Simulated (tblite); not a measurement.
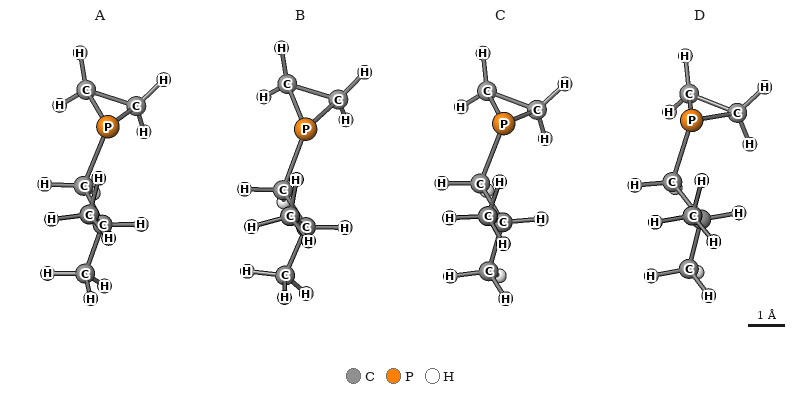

4 geometries from one relaxation of C₆H₁₃P, in shuffled order. A ball-and-stick model, seen from a free direction.

All numbers below come from GFN2-xTB geometry optimisation, gas phase (tblite 0.8.0). 

Question: Put them in the order of the run, from the start to the converged end.

Answer: B, A, C, D. They are steps 0, 22, 79, 144, at +80.6 kJ/mol, +7.91 kJ/mol, +1.66 kJ/mol relative to the last. After 144 geometry steps the energy has fallen by 80.6 kJ/mol. The atom that moves furthest after the best rigid fit is an H atom (1.04 Å). By element the largest moves are H 1.04 Å, P 0.54 Å, C 0.52 Å. Some distances before and after: C–H 1.131 → 1.088 Å, C–H 1.113 → 1.082 Å, C–P 1.863 → 1.844 Å, C–P 1.859 → 1.872 Å. Bond angles that change, for instance: C–P–C 118.5° → 98.8°, C–P–C 116.3° → 99.4°, H–C–H 119.8° → 113.3°. Groups turn about C–P by about 25°, C–C by about 25°.

Run time: the GFN2-xTB geometry optimisation behind this (20 atoms in its input) took 0.78 s of wall time on one thread of Arm Neoverse V2, with a peak memory of 0.17 GiB. The host was shared, so the time is rough.
